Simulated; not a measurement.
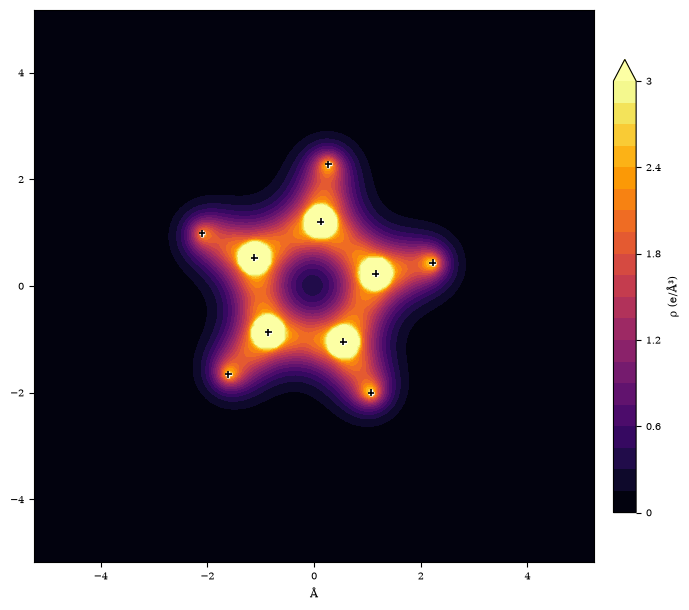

The electron density on a plane through atoms (crosses mark nuclei in the plane).

These are results of RKS PBE0-D4/def2-TZVP, not measurements.

Candidates:
A. C9H17O4Ta
B. CClCuO
C. CuH6PSi

> Which candidate gave the map?

Candidate A: C9H17O4Ta on the plane of atoms C5, C6 and H11, which holds C and H. C–C (1.41 Å): ρ at the midpoint is about 2 e/Å³.

Timing: 3 timed runs behind this (PBE0-D4/def2-TZVP single point; inputs of 4 to 31 atoms) took 2 to 36 s of wall time each, on 4 threads of Arm Neoverse V2. The hosts were shared, and the program was a development build.
